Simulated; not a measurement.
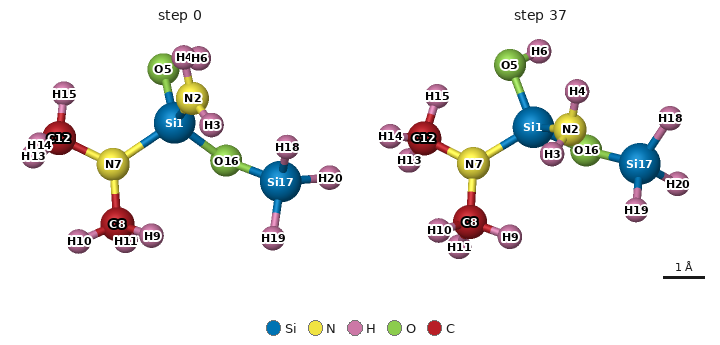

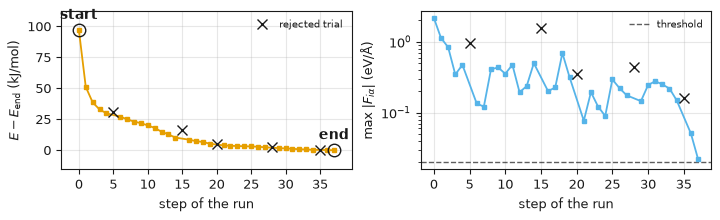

First and last geometry of a relaxation of C2H12N2O2Si2, with the history of the run. A ball-and-stick model, seen face on.

The run prepares the start of a later molecular dynamics calculation, from a guessed geometry.

Method: RKS LDA/STO-3G. (no spin polarisation; force threshold 0.02 eV/Å; at most 40 steps)

Q: What do the curves and the structures tell?

A: The relaxation stopped without meeting its thresholds, so the last structure isn't shown to be converged. H4 moves most after the best rigid fit: 1.17 Å. By element the largest moves are H 1.17 Å, N 0.88 Å, O 0.70 Å, C 0.49 Å, Si 0.43 Å. Near-neighbour distances that change, for instance: N2–Si17 3.277 → 2.331 Å, Si1–N7 1.819 → 1.720 Å, O16–Si17 1.680 → 1.745 Å, Si1–N2 1.820 → 1.787 Å. Among the angles between lasting bonds that change: Si1–O16–Si17 125.0° → 107.6°, N2–Si1–O16 109.5° → 94.0°, H3–N2–H4 120.0° → 105.9°. Among other motions, groups turn about O16–Si17 by about 40°, Si1–N7 by about 40°, N7–C8 by about 35°. Over 32 accepted moves (37 points after the start) the energy falls by 97.1 kJ/mol. The largest force component goes from 2.2 to 0.022 eV/Å. The line search rejected the trial steps at points 5, 15, 20, 28, 35 of the run, counted from 0.

Limits of the set-up: STO-3G is a minimal basis, so the numbers are rough.

Cost: the LDA/STO-3G relaxation behind this (20 atoms in its input) lasted 3.1 min of wall time on one thread of Arm Neoverse V2, with a peak memory of 0.17 GiB. Launch command: `dft run input.yaml --threads 1 --pin off --max-ram 2048MiB --backend cpu --events-out ev --progress --plain --runs-dir out`. The host was shared, so the time is rough. The program was a development build.
